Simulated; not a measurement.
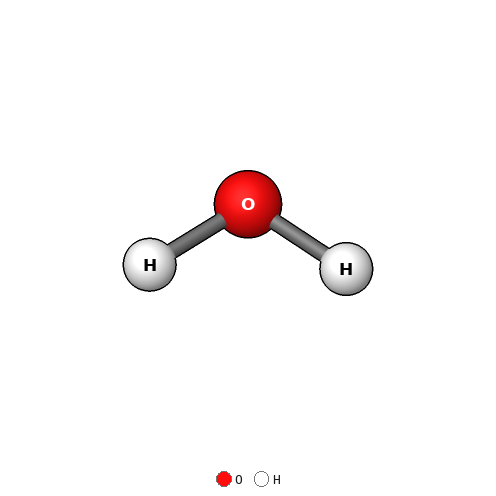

Harmonic vibrations computed with RKS PBE0-D4/def2-TZVP at a stationary point of the same level.

How many imaginary frequencies does it have?

A minimum: no imaginary frequency, and the lowest mode lies at 1623 cm⁻¹.

List the wavenumbers.

3 modes: 1623, 3851, 3959 cm⁻¹.

Run time: the PBE0-D4/def2-TZVP vibrational analysis behind this (3 atoms in its input) took 1.3 s on 4 threads of Arm Neoverse V2. The host was shared with other jobs. The program was a development build.
